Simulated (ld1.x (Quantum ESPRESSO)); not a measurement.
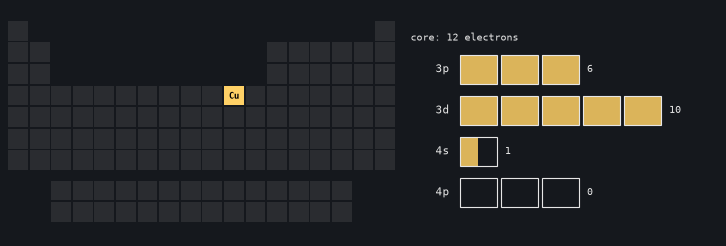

Left, the place of copper in the periodic table; right, the valence shells of the reference configuration: a box for each of the 2l + 1 orbitals, shaded by the share of the shell that is filled, with the electron count at the right.

**Pseudopotential generation: Cu (part 1 of 2)**

- system: copper (Cu, Z = 29), core [Ne] 3s2, reference valence 3p6 3d10 4s1 4p0, valence charge 17.
- method: TM potential, LDA (PZ), scalar-relativistic, made with ld1.x (Quantum ESPRESSO) 7.5

## Input file
```
 &input
   title='Cu', zed=29., rel=1, dft='PZ', iswitch=3,
   config='[Ar] 3d10 4s1 4p0',
   nld=3, rlderiv=2.70, eminld=-7.0, emaxld=5.0, deld=0.02
 /
 &inputp
   pseudotype=2, tm=.true., lloc=1,
   nlcc=.false.,
   file_pseudopw='Cu.UPF', file_wfcaegen='ae.wfc', file_wfcncgen='nc.wfc', file_beta='beta', file_chi='chi'
 /
3
4S  1  0   1.00   0.00  2.50  2.50  0.0
3D  3  2  10.00   0.00  1.25  1.25  0.0
3P  2  1   6.00   0.00  1.20  1.20  0.0
 &test
   configts(1)='3p6 3d10 4s1 4p0'
 /
```

## Input of the test run
```
 &input
   title='Cu', zed=29., rel=1, dft='PZ', iswitch=2,
   config='[Ar] 3d10 4s1 4p0'
 /
 &test
   file_pseudo='Cu.UPF', nconf=10,
   configts(1)='3p6 3d10 4s1 4p0',
   configts(2)='3p6 3d10 4s0 4p0',
   configts(3)='3p6 3d9 4s0 4p0',
   configts(4)='3p6 3d8 4s0 4p0',
   configts(5)='3p6 3d9 4s1 4p0',
   configts(6)='3p6 3d9 4s2 4p0',
   configts(7)='3p6 3d10 4s0.5 4p0',
   configts(8)='3p6 3d10 4s0 4p1',
   configts(9)='3p6 3d10 4s1 4p0', lsdts(9)=1,
   configts(10)='3p6 3d9 4s0 4p0', lsdts(10)=1
 /
```

Launched with:
```bash
ld1.x < Cu.in > Cu.out
```

## Log
```
     Program LD1 v.7.5
     --------------------------- All-electron run ----------------------------

     Cu
     scalar relativistic calculation

     atomic number is 29.00
     dft =PZ   lsd =0 sic =0 latt =0  beta=0.20 tr2=1.0E-14
     Exchange-correlation= PZ
                           (   1   1   0   0   0   0   0)
     mesh =1199 r(mesh) = 100.25372 a.u. xmin = -7.00 dx = 0.01250
     1 Ry =  13.60569312 eV, c = 137.03599908

     n l     nl                  e(Ry)          e(Ha)          e(eV)
     1 0     1S 1( 2.00)      -649.2415      -324.6208     -8833.3811
     2 0     2S 1( 2.00)       -77.9384       -38.9692     -1060.4063
     2 1     2P 1( 6.00)       -67.3571       -33.6786      -916.4405
     3 0     3S 1( 2.00)        -8.3899        -4.1950      -114.1505
     3 1     3P 1( 6.00)        -5.2942        -2.6471       -72.0319
     3 2     3D 1(10.00)        -0.3913        -0.1957        -5.3243
     4 0     4S 1( 1.00)        -0.3576        -0.1788        -4.8648
     4 1     4P 1( 0.00)        -0.0577        -0.0288        -0.7850

     final scf error:  4.2E-15 reached in  29 iterations

     Etot =   -3304.518170 Ry,   -1652.259085 Ha,  -44960.260135 eV

     Ekin =    3352.291624 Ry,    1676.145812 Ha,   45610.251097 eV
     Encl =   -7962.289539 Ry,   -3981.144769 Ha, -108332.468018 eV
     Eh   =    1435.273990 Ry,     717.636995 Ha,   19527.897457 eV
     Exc  =    -129.794245 Ry,     -64.897123 Ha,   -1765.940670 eV

     normalization and overlap integrals

     s(1S/1S) =  1.000000  <r> =   0.0522  <r2> =    0.0037  r(max) =   0.0341
     s(2S/2S) =  1.000000  <r> =   0.2357  <r2> =    0.0655  r(max) =   0.1960
     s(2P/2P) =  1.000000  <r> =   0.2066  <r2> =    0.0524  r(max) =   0.1585
     s(3S/3S) =  1.000000  <r> =   0.7133  <r2> =    0.5889  r(max) =   0.6112
     s(3P/3P) =  1.000000  <r> =   0.7502  <r2> =    0.6671  r(max) =   0.6189
     s(3D/3D) =  1.000000  <r> =   1.0470  <r2> =    1.5711  r(max) =   0.5961
     s(4S/4S) =  1.000000  <r> =   2.8937  <r2> =    9.8815  r(max) =   2.2428
     s(4P/4P) =  1.000000  <r> =   4.8595  <r2> =   29.3066  r(max) =   3.5173

     ------------------------ End of All-electron run ------------------------

     --------------------- Generating NC pseudopotential ---------------------

      Generating local pot.: lloc=1, matching radius rcloc =   1.2000

      Wfc   4S  rcut= 2.479  Using Troullier-Martins method

      Wfc   3D  rcut= 1.262  Using Troullier-Martins method

     ------------------- End of pseudopotential generation -------------------

     --------------------------- All-electron run ----------------------------

     Cu
     scalar relativistic calculation

     atomic number is 29.00
     dft =PZ   lsd =0 sic =0 latt =0  beta=0.20 tr2=1.0E-14
     Exchange-correlation= PZ
                           (   1   1   0   0   0   0   0)
     mesh =1199 r(mesh) = 100.25372 a.u. xmin = -7.00 dx = 0.01250
     1 Ry =  13.60569312 eV, c = 137.03599908

     n l     nl                  e(Ry)          e(Ha)          e(eV)
     1 0     1S 1( 2.00)      -649.2415      -324.6208     -8833.3811
     2 0     2S 1( 2.00)       -77.9384       -38.9692     -1060.4063
     2 1     2P 1( 6.00)       -67.3571       -33.6786      -916.4405
     3 0     3S 1( 2.00)        -8.3899        -4.1950      -114.1505
     3 1     3P 1( 6.00)        -5.2942        -2.6471       -72.0319
     3 2     3D 1(10.00)        -0.3913        -0.1957        -5.3243
     4 0     4S 1( 1.00)        -0.3576        -0.1788        -4.8648
     4 1     4P 1( 0.00)        -0.0577        -0.0288        -0.7850

     final scf error:  4.2E-15 reached in  29 iterations

     Etot =   -3304.518170 Ry,   -1652.259085 Ha,  -44960.260135 eV

     Ekin =    3352.291624 Ry,    1676.145812 Ha,   45610.251097 eV
     Encl =   -7962.289539 Ry,   -3981.144769 Ha, -108332.468018 eV
     Eh   =    1435.273990 Ry,     717.636995 Ha,   19527.897457 eV
     Exc  =    -129.794245 Ry,     -64.897123 Ha,   -1765.940670 eV

     normalization and overlap integrals

     s(1S/1S) =  1.000000  <r> =   0.0522  <r2> =    0.0037  r(max) =   0.0341
     s(2S/2S) =  1.000000  <r> =   0.2357  <r2> =    0.0655  r(max) =   0.1960
     s(2P/2P) =  1.000000  <r> =   0.2066  <r2> =    0.0524  r(max) =   0.1585
     s(3S/3S) =  1.000000  <r> =   0.7133  <r2> =    0.5889  r(max) =   0.6112
     s(3P/3P) =  1.000000  <r> =   0.7502  <r2> =    0.6671  r(max) =   0.6189
     s(3D/3D) =  1.000000  <r> =   1.0470  <r2> =    1.5711  r(max) =   0.5961
     s(4S/4S) =  1.000000  <r> =   2.8937  <r2> =    9.8815  r(max) =   2.2428
     s(4P/4P) =  1.000000  <r> =   4.8595  <r2> =   29.3066  r(max) =   3.5173

     ------------------------ End of All-electron run ------------------------

     Computing logarithmic derivative in   2.68847
     Computing logarithmic derivative in   2.68847
     Computing the partial wave expansion
     R is outside the sphere for l=    0 j= 0.00
       no projector for channel:   1
     R is outside the sphere for l=    2 j= 0.00

     ---------------------- Testing the pseudopotential ----------------------

     Cu
     scalar relativistic calculation

     atomic number is 29.00   valence charge is 17.00
     dft =PZ   lsd =0 sic =0 latt =0  beta=0.20 tr2=1.0E-14
     mesh =1199 r(mesh) = 100.25372 xmin = -7.00 dx = 0.01250

     n l     nl             e AE (Ry)        e PS (Ry)    De AE-PS (Ry)
     2 1     3P   1( 6.00)       -5.29424       -5.29425        0.00001
     3 2     3D   1(10.00)       -0.39133       -0.39134        0.00000
     1 0     4S   1( 1.00)       -0.35756       -0.35756        0.00000
     3 1     4P   1( 0.00)       -0.05769       -0.05817        0.00047

     eps = 5.7E-15  iter = 19

     Etot =   -3304.518170 Ry,   -1652.259085 Ha,  -44960.260135 eV
     Etotps =  -294.906668 Ry,    -147.453334 Ha,   -4012.409631 eV

     Ekin =     207.663116 Ry,     103.831558 Ha,    2825.400629 eV
     Encl =    -703.499700 Ry,    -351.749850 Ha,   -9571.601034 eV
     Ehrt =     268.578844 Ry,     134.289422 Ha,    3654.201335 eV
     Ecxc =     -30.690656 Ry,     -15.345328 Ha,    -417.567641 eV
     Epseu=     -36.958273 Ry,     -18.479136 Ha,    -502.842920 eV

     ---------------------- End of pseudopotential test ----------------------
```

## Output of the test run (extracts)
```
     ---------------------- Testing the pseudopotential ----------------------

     Cu
     scalar relativistic calculation

     atomic number is 29.00   valence charge is 17.00
     dft =PZ   lsd =0 sic =0 latt =0  beta=0.20 tr2=1.0E-14
     mesh =1199 r(mesh) = 100.25372 xmin = -7.00 dx = 0.01250

     n l     nl             e AE (Ry)        e PS (Ry)    De AE-PS (Ry)
     2 1     3P   1( 6.00)       -5.29424       -5.29425        0.00001
     3 2     3D   1(10.00)       -0.39133       -0.39134        0.00000
     1 0     4S   1( 1.00)       -0.35756       -0.35756        0.00000
     3 1     4P   1( 0.00)       -0.05769       -0.05817        0.00047

     eps = 2.7E-15  iter = 15

     Etot =   -3304.518170 Ry,   -1652.259085 Ha,  -44960.260135 eV
     Etotps =  -294.906666 Ry,    -147.453333 Ha,   -4012.409599 eV

     Ekin =     207.663119 Ry,     103.831559 Ha,    2825.400669 eV
     Encl =    -703.499700 Ry,    -351.749850 Ha,   -9571.601032 eV
     Ehrt =     268.578844 Ry,     134.289422 Ha,    3654.201328 eV
     Ecxc =     -30.690656 Ry,     -15.345328 Ha,    -417.567641 eV
     Epseu=     -36.958273 Ry,     -18.479137 Ha,    -502.842924 eV

     ---------------------- End of pseudopotential test ----------------------

     ---------------------- Testing the pseudopotential ----------------------

     Cu
     scalar relativistic calculation

     atomic number is 29.00   valence charge is 17.00
     dft =PZ   lsd =0 sic =0 latt =0  beta=0.20 tr2=1.0E-14
     mesh =1199 r(mesh) = 100.25372 xmin = -7.00 dx = 0.01250

     n l     nl             e AE (Ry)        e PS (Ry)    De AE-PS (Ry)
     2 1     3P   1( 6.00)       -5.93481       -5.93181       -0.00300
     3 2     3D   1(10.00)       -1.02947       -1.02950        0.00003
     1 0     4S   1( 0.00)       -0.89362       -0.89502        0.00140
     3 1     4P   1( 0.00)       -0.48749       -0.48884        0.00135

     eps = 2.5E-15  iter = 20

     Etot =   -3303.898252 Ry,   -1651.949126 Ha,  -44951.825730 eV
     Etotps =  -294.286189 Ry,    -147.143095 Ha,   -4003.967581 eV
     dEtot_ae =       0.619917 Ry
     dEtot_ps =       0.620477 Ry,   Delta E=      -0.000560 Ry

     Ekin =     209.061372 Ry,     104.530686 Ha,    2844.424874 eV
     Encl =    -693.112951 Ry,    -346.556475 Ha,   -9430.282109 eV
     Ehrt =     258.016945 Ry,     129.008473 Ha,    3510.499378 eV
     Ecxc =     -30.378176 Ry,     -15.189088 Ha,    -413.316135 eV
     Epseu=     -37.873380 Ry,     -18.936690 Ha,    -515.293589 eV

     ---------------------- End of pseudopotential test ----------------------

     ---------------------- Testing the pseudopotential ----------------------

     Cu
     scalar relativistic calculation

     atomic number is 29.00   valence charge is 17.00
     dft =PZ   lsd =0 sic =0 latt =0  beta=0.20 tr2=1.0E-14
     mesh =1199 r(mesh) = 100.25372 xmin = -7.00 dx = 0.01250

     n l     nl             e AE (Ry)        e PS (Ry)    De AE-PS (Ry)
     2 1     3P   1( 6.00)       -7.17126       -7.17236        0.00111
     3 2     3D   1( 9.00)       -2.20362       -2.20450        0.00088
     1 0     4S   1( 0.00)       -1.65738       -1.66123        0.00384
     3 1     4P   1( 0.00)       -1.13097       -1.13402        0.00305

     eps = 9.8E-15  iter = 17

     Etot =   -3302.304289 Ry,   -1651.152145 Ha,  -44930.138757 eV
     Etotps =  -292.691735 Ry,    -146.345868 Ha,   -3982.273927 eV
     dEtot_ae =       2.213880 Ry
     dEtot_ps =       2.214931 Ry,   Delta E=      -0.001051 Ry

     Ekin =     206.133401 Ry,     103.066701 Ha,    2804.587799 eV
     Encl =    -671.142514 Ry,    -335.571257 Ha,   -9131.359088 eV
     Ehrt =     239.104032 Ry,     119.552016 Ha,    3253.176081 eV
     Ecxc =     -29.320984 Ry,     -14.660492 Ha,    -398.932308 eV
     Epseu=     -37.465670 Ry,     -18.732835 Ha,    -509.746410 eV

     ---------------------- End of pseudopotential test ----------------------

     ---------------------- Testing the pseudopotential ----------------------

     Cu
     scalar relativistic calculation

     atomic number is 29.00   valence charge is 17.00
     dft =PZ   lsd =0 sic =0 latt =0  beta=0.20 tr2=1.0E-14
     mesh =1199 r(mesh) = 100.25372 xmin = -7.00 dx = 0.01250

     n l     nl             e AE (Ry)        e PS (Ry)    De AE-PS (Ry)
     2 1     3P   1( 6.00)       -8.65268       -8.66226        0.00958  !
     3 2     3D   1( 8.00)       -3.61951       -3.62088        0.00136
     1 0     4S   1( 0.00)       -2.54486       -2.55630        0.01144  !
     3 1     4P   1( 0.00)       -1.91208       -1.91856        0.00648  !

     eps = 2.3E-15  iter = 16

     Etot =   -3299.411094 Ry,   -1649.705547 Ha,  -44890.774829 eV
     Etotps =  -289.797041 Ry,    -144.898520 Ha,   -3942.889604 eV
     dEtot_ae =       5.107076 Ry
     dEtot_ps =       5.109625 Ry,   Delta E=      -0.002550 Ry

     Ekin =     200.902183 Ry,     100.451091 Ha,    2733.413443 eV
     Encl =    -644.063498 Ry,    -322.031749 Ha,   -8762.930302 eV
     Ehrt =     217.711465 Ry,     108.855733 Ha,    2962.115388 eV
     Ecxc =     -27.945796 Ry,     -13.972898 Ha,    -380.221930 eV
     Epseu=     -36.401395 Ry,     -18.200697 Ha,    -495.266204 eV

     ---------------------- End of pseudopotential test ----------------------

     ---------------------- Testing the pseudopotential ----------------------

     Cu
     scalar relativistic calculation

     atomic number is 29.00   valence charge is 17.00
     dft =PZ   lsd =0 sic =0 latt =0  beta=0.20 tr2=1.0E-14
     mesh =1199 r(mesh) = 100.25372 xmin = -7.00 dx = 0.01250

     n l     nl             e AE (Ry)        e PS (Ry)    De AE-PS (Ry)
     2 1     3P   1( 6.00)       -6.36898       -6.37185        0.00287
     3 2     3D   1( 9.00)       -1.41147       -1.41079       -0.00068
     1 0     4S   1( 1.00)       -1.02415       -1.02359       -0.00056
     3 1     4P   1( 0.00)       -0.58100       -0.58222        0.00122

     eps = 6.7E-15  iter = 20

     Etot =   -3303.643421 Ry,   -1651.821710 Ha,  -44948.358573 eV
     Etotps =  -294.032112 Ry,    -147.016056 Ha,   -4000.510678 eV
     dEtot_ae =       0.874749 Ry
     dEtot_ps =       0.874555 Ry,   Delta E=       0.000194 Ry

     Ekin =     204.799107 Ry,     102.399554 Ha,    2786.433807 eV
     Encl =    -684.345735 Ry,    -342.172868 Ha,   -9310.998062 eV
     Ehrt =     251.497928 Ry,     125.748964 Ha,    3421.803634 eV
     Ecxc =     -29.756919 Ry,     -14.878460 Ha,    -404.863509 eV
     Epseu=     -36.226493 Ry,     -18.113247 Ha,    -492.886548 eV

     ---------------------- End of pseudopotential test ----------------------
```

(Continued in part 2.) Outcome of the run: generated, with a ghost state.

The calculation behind this needed 2 s of wall time on one thread (processor not recorded).
